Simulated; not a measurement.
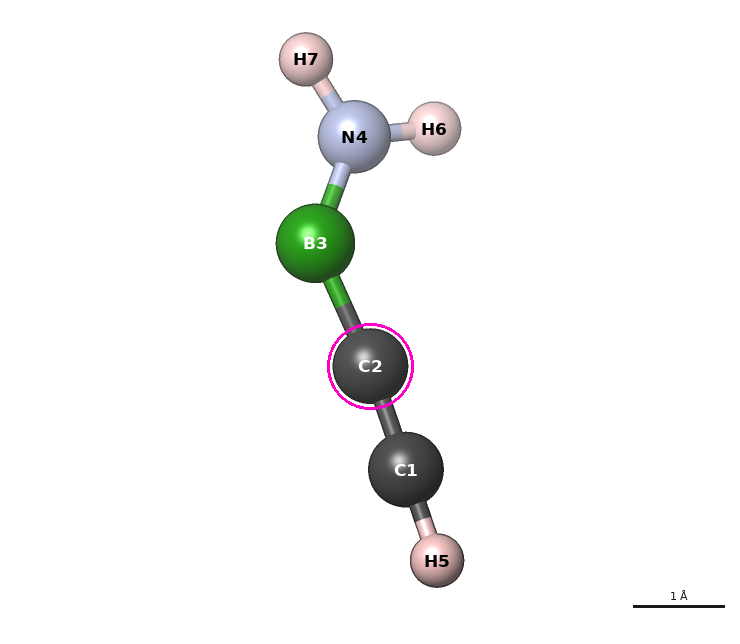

Orthographic view. Depth is shown by fading: the farther an atom, the more it takes the colour of the background. The species is neutral and a spin doublet. The geometry was computed by an optimisation with PBE0-D4/def2-TZVP. No frequency run is at hand to confirm it as a minimum.

**Name the neighbours of the circled atom.**

The circled atom is C2; it is bonded to C1, B3.

**Which two atoms are farthest apart in space?**

H5 and H7, 5.77 Å.

**What is the shortest path along bonds from the circled atom to H6?**

C2–B3–N4–H6, 3 bonds; through space the two are 2.94 Å apart.

**Which atom is farthest from the viewer?**

H6, 0.8 Å behind the mean position.

Timing: the PBE0-D4/def2-TZVP run behind this (7 atoms in its input) took 26 s (wall time) on 2 threads of Arm Neoverse V1. The host was shared with other jobs. The program was a development build.
